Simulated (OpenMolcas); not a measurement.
**CO2: excited-state calculation**

The run: excited-state calculation of CO2. Method and program: CASPT2/ANO-RCC-VDZ, DKH2 (OpenMolcas 26.06).

The run did not end well. The atoms were displaced at random from an optimised geometry.

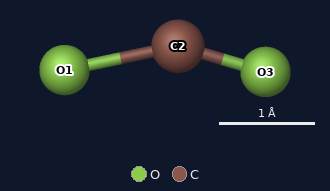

*The structure as given in the input (ball-and-stick view, seen on its broad side; atoms are numbered from 1 in the order of the input).*

Bond lengths as drawn: C–O 0.96 to 1.22 Å.

Input file:
```
&GATEWAY
  Coord
  3
  angstrom
  O        0.403539      -1.095030       0.095661
  C        0.012892       0.056894       0.201958
  O       -0.388955       0.850560      -0.159898
  Basis
  ANO-RCC-VDZ
  Group
  NoSym

&SEWARD

&RASSCF
  FileOrb
  $CurrDir/step2.RasOrb
  Spin
  1
  Nactel
  2 0 0
  Inactive
  10
  Ras2
  2
  CIRoot
  3 3 1
  Iterations
  1 100
  OrbListing
  Nothing

&CASPT2
  Multistate
  all
```

Machine: 1 thread of Arm Neoverse V1, 24 GiB of memory available, shared host.

Run as:
```bash
export MOLCAS_MEM=1860
pymolcas step18.input > step18.log
```

The program's output:
```
--- Start Module: gateway ---

                                              &GATEWAY

                       available to each process: 1.9 GB of memory, 1 thread

++    Symmetry information:
      ---------------------

                    Character Table for C1

                             E
                    a        1  x, y, xy, Rz, z, xz, Ry, yz, Rx, I
--

++    Basis set information:
      ----------------------

      Basis set label: O.ANO-RCC...3S2P.

      Electronic valence basis set:
      ------------------
      Associated Effective Charge   8.000000 au
      Associated Actual Charge      8.000000 au
      Nuclear Model: Point charge

      Shell  nPrim  nBasis  Cartesian Spherical Contaminant
         s      14       3        X
         p       9       2        X

      Basis set label: C.ANO-RCC...3S2P.

      Electronic valence basis set:
      ------------------
      Associated Effective Charge   6.000000 au
      Associated Actual Charge      6.000000 au
      Nuclear Model: Point charge

      Shell  nPrim  nBasis  Cartesian Spherical Contaminant
         s      14       3        X
         p       9       2        X

      Basis set label: O.ANO-RCC...3S2P.

      Electronic valence basis set:
      ------------------
      Associated Effective Charge   8.000000 au
      Associated Actual Charge      8.000000 au
      Nuclear Model: Point charge

      Shell  nPrim  nBasis  Cartesian Spherical Contaminant
         s      14       3        X
         p       9       2        X
--

++    Molecular structure info:
      -------------------------

                    ************************************************
                    **** Cartesian Coordinates / bohr, angstrom ****
                    ************************************************

     Center  Label                x              y              z                     x              y              z
        1      O1               0.762578      -2.069307       0.180773              0.403539      -1.095030       0.095661
        2      C2               0.024362       0.107514       0.381645              0.012892       0.056894       0.201958
        3      O3              -0.735018       1.607325      -0.302163             -0.388955       0.850560      -0.159898

                    ***************************************
                    *    InterNuclear Distances / bohr    *
                    ***************************************

               1 O1            2 C2            3 O3
    1 O1       0.000000
    2 C2       2.307349        0.000000
    3 O3       3.999206        1.814852        0.000000

                    *******************************************
                    *    InterNuclear Distances / angstrom    *
                    *******************************************

               1 O1            2 C2            3 O3
    1 O1       0.000000
    2 C2       1.220997        0.000000
    3 O3       2.116289        0.960378        0.000000

                    **************************************
                    *    Valence Bond Angles / degree    *
                    **************************************
                          Atom centers                 Phi
                      1 O1       2 C2       3 O3       151.73
--

            Nuclear Potential Energy             63.25470577 au

--- Stop Module: gateway /rc=_RC_ALL_IS_WELL_ ---

--- Start Module: seward ---

                                              &SEWARD

                       available to each process: 1.9 GB of memory, 1 thread

               SEWARD will generate:
                  Multipole Moment integrals up to order  2
                  Kinetic Energy integrals
                  Nuclear Attraction integrals (point charge)
                  One-Electron Hamiltonian integrals
                  Velocity integrals
                  Relativistic Douglas-Kroll-Hess integrals:
                    - Parametrization         : EXP
                    - DKH order of Hamiltonian: 2
                    - DKH order of Properties : 0
                         - multipole moment operators
                         - electric potential operators
                         - contact operators
                  Orbital angular momentum around (  0.0167  -0.1386   0.0600 )
                  Velocity quadrupole around (  0.0167  -0.1386   0.0600 )
                  Atomic mean-field integrals
                  Two-Electron Repulsion integrals

                   Integrals are discarded if absolute value <: 1.00E-14
                   Integral cutoff threshold is set to       <: 1.00E-16

            Nuclear Potential Energy             63.25470577 au

      Basis set specifications :
      Symmetry species         a
      Basis functions           27

--- Stop Module: seward /rc=_RC_ALL_IS_WELL_ ---

--- Start Module: rasscf ---

                                              &RASSCF

                       available to each process: 1.9 GB of memory, 1 thread

      Header of the ONEINT file:
      --------------------------

      OrdInt status: non-squared

      Cartesian coordinates in angstrom:
      -----------------------------------------------------
      No.  Label        X            Y            Z
      -----------------------------------------------------
       1   O1         0.40353900  -1.09503000   0.09566100
       2   C2         0.01289200   0.05689400   0.20195800
       3   O3        -0.38895500   0.85056000  -0.15989800
      -----------------------------------------------------
      Nuclear repulsion energy =   63.25470577

++    Wave function specifications:
      -----------------------------

      Number of closed shell electrons          20
      Number of electrons in active shells       2
      Max number of holes in RAS1 space          0
      Max nr of electrons in RAS3 space          0
      Number of inactive orbitals               10
      Number of active orbitals                  2
      Number of secondary orbitals              15
      Spin quantum number                      0.0
      State symmetry                             1
--

++    Orbital specifications:
      -----------------------

      Symmetry species                           1
                                                 a
      Frozen orbitals                            0
      Inactive orbitals                         10
      Active orbitals                            2
      RAS1 orbitals                              0
      RAS2 orbitals                              2
      RAS3 orbitals                              0
      Secondary orbitals                        15
      Deleted orbitals                           0
      Number of basis functions                 27
--

++    CI expansion specifications:
      ----------------------------

      Number of CSFs                             3
      Number of spin combinations                3
      Number of determinants                     4
      Number of root(s) required                 3
      Root chosen for geometry opt.              3
      CI roots used                              1     2     3
      weights                                0.333 0.333 0.333
      highest root included in the CI            3
      max. size of the explicit Hamiltonian      3
--

++    Optimization specifications:
      ----------------------------

      RASSCF algorithm: Conventional
      Maximum number of macro iterations         1
      Maximum number of SX iterations          100
      Threshold for RASSCF energy            1.000E-08
      Threshold for max MO rotation          1.000E-01
      Threshold for max BLB element          1.000E-04
      Level shift parameter                  5.000E-01
      Make Quasi-Newton update
--

      The MO-coefficients are taken from the file:
      step2.RasOrb
      Title: RASSCF average (pseudo-natural) orbitals

      Total molecular charge    0.00

      ************************************************************************************************************************
      *                                            Wave function control section                                             *
      ************************************************************************************************************************

                                         RASSCF iterations: Energy and convergence statistics
                                         ----------------------------------------------------

          iter iter root      energy       change     param      element    value   shift minimum  type update hh:mm:ss
 Nr of preliminary CI iterations:   1
        1   1    9    0  -186.98802847    0.00E+00   1.32E-01*  10  25 1  2.78E-01*  0.13   0.00    SX    NO    0:00:00
      No convergence after  1 iterations
        2   1    9    0  -187.14730356   -1.59E-01*  1.32E-01*  12  13 1  8.58E-02*  0.13   0.00    SX    NO    0:00:00

      ************************************************************************************************************************
                                                      Wave function printout:
                       occupation of active orbitals, and spin coupling of open shells (u,d: Spin up or down)
      ************************************************************************************************************************

      Note: transformation to natural orbitals
      has been made, which may change the order of the CSFs.

      printout of CI-coefficients larger than  0.05 for root  1
      energy=    -187.497349
      conf/sym  11     Coeff  Weight
             1  20   0.50885 0.25893
             2  ud   0.71416 0.51003
             3  02   0.48067 0.23104

      printout of CI-coefficients larger than  0.05 for root  2
      energy=    -187.212862
      conf/sym  11     Coeff  Weight
             1  20  -0.70604 0.49849
             3  02   0.70766 0.50079

      printout of CI-coefficients larger than  0.05 for root  3
      energy=    -186.731699
      conf/sym  11     Coeff  Weight
             1  20   0.49252 0.24257
             2  ud  -0.69947 0.48926
             3  02   0.51785 0.26817

      Natural orbitals and occupation numbers for root  1
      sym 1:   1.999783   0.000217

      Natural orbitals and occupation numbers for root  2
      sym 1:   0.997706   1.002294

      Natural orbitals and occupation numbers for root  3
      sym 1:   0.000217   1.999783

      ************************************************************************************************************************
      *                                                    Final results                                                     *
      ************************************************************************************************************************

++    Final optimization conditions:
      ------------------------------

      Average CI energy                            -187.14730356
      RASSCF energy for state  3                   -186.73169950
      Super-CI energy                                -0.11947560
      RASSCF energy change                           -0.15927509
      Max change in MO coefficients               1.488E-01
      Max non-diagonal density matrix element     1.315E-01
      Maximum BLB matrix element                  8.583E-02
      (orbital pair  12,  13 in symmetry   1)
      Norm of electronic gradient            4.461E-01
--

      Final state energy(ies):
      ------------------------

::    RASSCF root number  1 Total energy:   -187.49734910
::    RASSCF root number  2 Total energy:   -187.21286207
::    RASSCF root number  3 Total energy:   -186.73169950
      Von Neumann Entropy (Root   1) =  0.00159

      Mulliken population analysis for root number:  1
      -----------------------------------------------

++    Molecular charges:
      ------------------

      Mulliken charges per centre
      ---------------------------

                O1      C2      O3
      Total    8.5994  5.0962  8.3044

      N-E     -0.5994  0.9038 -0.3044

      Total electronic charge=   22.000000

      Total            charge=   -0.000000
--

      Expectation values of various properties for root number:  1
      -----------------------------------------------------------

++    Molecular properties:
      ---------------------

      Charge (e):
                      =   -0.0000
      Dipole Moment (debye):
      Origin of the operator (angstrom)=    0.0088   -0.0734    0.0317
                   X= -3.3960E-01               Y=  1.9078E+00               Z=  1.1532E+00           Total=  2.2550E+00
      Quadrupole Moment (debye*angstrom):
      Origin of the operator (angstrom)=    0.0088   -0.0734    0.0317
                  XX= -1.5795E+01              XY=  2.5638E+00              XZ= -2.3543E-01              YY= -2.0861E+01
                  YZ=  1.1455E+00              ZZ= -1.4282E+01
      In traceless form (debye*angstrom)
                  XX=  1.7765E+00              XY=  3.8456E+00              XZ= -3.5314E-01              YY= -5.8220E+00
                  YZ=  1.7182E+00              ZZ=  4.0456E+00
--

      LoProp population analysis for root number:  1
      -----------------------------------------------

++    LoProp analysis:
      ----------------

++    Static properties:
      ------------------

      LoProp Charges per center

                   O1       C2       O3
      Nuclear      8.0000   6.0000   8.0000
      Electronic  -8.5507  -5.1570  -8.2923

      Total       -0.5507   0.8430  -0.2923
--

      Natural Bond Order analysis for root number:  1

++    Natural Bond Order analysis
      ---------------------------
      Based on LoProp computed density
      -------------------------------------------------------------------------------------
      Atom A       Atom B       Bond Order
      -------------------------------------------------------------------------------------
      NBO located      0.999 non-bonded electrons on atom O1
      NBO located      0.951 non-bonded electrons on atom O1
      NBO located      0.904 non-bonded electrons on atom O1
      NBO located      0.989 non-bonded electrons on atom C2
      NBO located      0.996 non-bonded electrons on atom O3
      NBO located      0.920 non-bonded electrons on atom O3
      The remaining    6.174 electrons are to be considered as diffuse
--

--

      Von Neumann Entropy (Root   2) =  1.00000

      Mulliken population analysis for root number:  2
      -----------------------------------------------

++    Molecular charges:
      ------------------

      Mulliken charges per centre
      ---------------------------

                O1      C2      O3
      Total    8.1419  5.7730  8.0851

      N-E     -0.1419  0.2270 -0.0851

      Total electronic charge=   22.000000

      Total            charge=   -0.000000
--

      Expectation values of various properties for root number:  2
      -----------------------------------------------------------

++    Molecular properties:
      ---------------------

      Charge (e):
                      =   -0.0000
      Dipole Moment (debye):
      Origin of the operator (angstrom)=    0.0088   -0.0734    0.0317
                   X= -1.5952E-01               Y= -4.6585E-02               Z= -4.4597E-01           Total=  4.7593E-01
      Quadrupole Moment (debye*angstrom):
      Origin of the operator (angstrom)=    0.0088   -0.0734    0.0317
                  XX= -1.4650E+01              XY=  1.6700E+00              XZ= -8.9774E-01              YY= -1.8397E+01
                  YZ=  1.9704E-01              ZZ= -1.6107E+01
      In traceless form (debye*angstrom)
                  XX=  2.6023E+00              XY=  2.5050E+00              XZ= -1.3466E+00              YY= -3.0186E+00
                  YZ=  2.9556E-01              ZZ=  4.1629E-01
--

      LoProp population analysis for root number:  2
      -----------------------------------------------

++    LoProp analysis:
      ----------------

++    Static properties:
      ------------------

      LoProp Charges per center

                   O1       C2       O3
      Nuclear      8.0000   6.0000   8.0000
      Electronic  -8.0926  -5.7930  -8.1144

      Total       -0.0926   0.2070  -0.1144
--

      Natural Bond Order analysis for root number:  2

++    Natural Bond Order analysis
      ---------------------------
      Based on LoProp computed density
      -------------------------------------------------------------------------------------
      Atom A       Atom B       Bond Order
      -------------------------------------------------------------------------------------
      NBO located      0.999 non-bonded electrons on atom O1
      NBO located      1.006 non-bonded electrons on atom O1
      NBO located      0.988 non-bonded electrons on atom C2
      NBO located      0.994 non-bonded electrons on atom O3
      NBO located      0.994 non-bonded electrons on atom O3
      The remaining    6.261 electrons are to be considered as diffuse
--

--

      Von Neumann Entropy (Root   3) =  0.00159

      Mulliken population analysis for root number:  3
      -----------------------------------------------

++    Molecular charges:
      ------------------

      Mulliken charges per centre
      ---------------------------

                O1      C2      O3
      Total    7.6844  6.4499  7.8658

      N-E      0.3156 -0.4499  0.1342

      Total electronic charge=   22.000000

      Total            charge=   -0.000000
--

      Expectation values of various properties for root number:  3
      -----------------------------------------------------------

++    Molecular properties:
      ---------------------

      Charge (e):
                      =   -0.0000
      Dipole Moment (debye):
      Origin of the operator (angstrom)=    0.0088   -0.0734    0.0317
                   X=  2.1089E-02               Y= -2.0008E+00               Z= -2.0458E+00           Total=  2.8616E+00
      Quadrupole Moment (debye*angstrom):
      Origin of the operator (angstrom)=    0.0088   -0.0734    0.0317
                  XX= -1.3504E+01              XY=  7.7630E-01              XZ= -1.5597E+00              YY= -1.5933E+01
                  YZ= -7.5112E-01              ZZ= -1.7932E+01
      In traceless form (debye*angstrom)
                  XX=  3.4287E+00              XY=  1.1644E+00              XZ= -2.3395E+00              YY= -2.1523E-01
                  YZ= -1.1267E+00              ZZ= -3.2135E+00
--

      LoProp population analysis for root number:  3
      -----------------------------------------------

++    LoProp analysis:
      ----------------

++    Static properties:
      ------------------

      LoProp Charges per center

                   O1       C2       O3
      Nuclear      8.0000   6.0000   8.0000
      Electronic  -7.6344  -6.4290  -7.9366

      Total        0.3656  -0.4290   0.0634
--

      Natural Bond Order analysis for root number:  3

++    Natural Bond Order analysis
      ---------------------------
      Based on LoProp computed density
      -------------------------------------------------------------------------------------
      Atom A       Atom B       Bond Order
      -------------------------------------------------------------------------------------
      NBO located      0.999 non-bonded electrons on atom O1
      NBO located      0.990 non-bonded electrons on atom C2
      NBO located      0.995 non-bonded electrons on atom O3
      The remaining    7.570 electrons are to be considered as diffuse
--

--

      Average orbitals are written to the RASORB file
      Natural orbitals for root   1 are written to the RASORB.1 file
      Natural orbitals for root   2 are written to the RASORB.2 file
      Natural orbitals for root   3 are written to the RASORB.3 file
      Spin density orbitals for root   1 are written to the SPDORB.1 file
      Spin density orbitals for root   2 are written to the SPDORB.2 file
      Spin density orbitals for root   3 are written to the SPDORB.3 file

--- Stop Module: rasscf /rc=_RC_NOT_CONVERGED_ ---
           step18.RasOrb.2 step18.RasOrb.3 step18.rasscf.h5 step18.SpdOrb.1 step18.SpdOrb.2 step18.SpdOrb.3 xmldump
--- Module rasscf spent 1 second ---

.#######################.
.# Convergence problem #.
.#######################.

    Timing: Wall=2.39 User=1.85 System=0.53
```

What the run reported:

| quantity | value |
| --- | --- |
| outcome | not converged |
| basis functions | 27 |
| wall time | 2.6 s |
| peak memory | 0.37 GiB |

What went wrong:

Some settings of this run were drawn to be unusual or wrong (riter set to 1 (from default); sform set to xyz inline (from default)). The run did not converge. Its last values aren't those of a finished run.
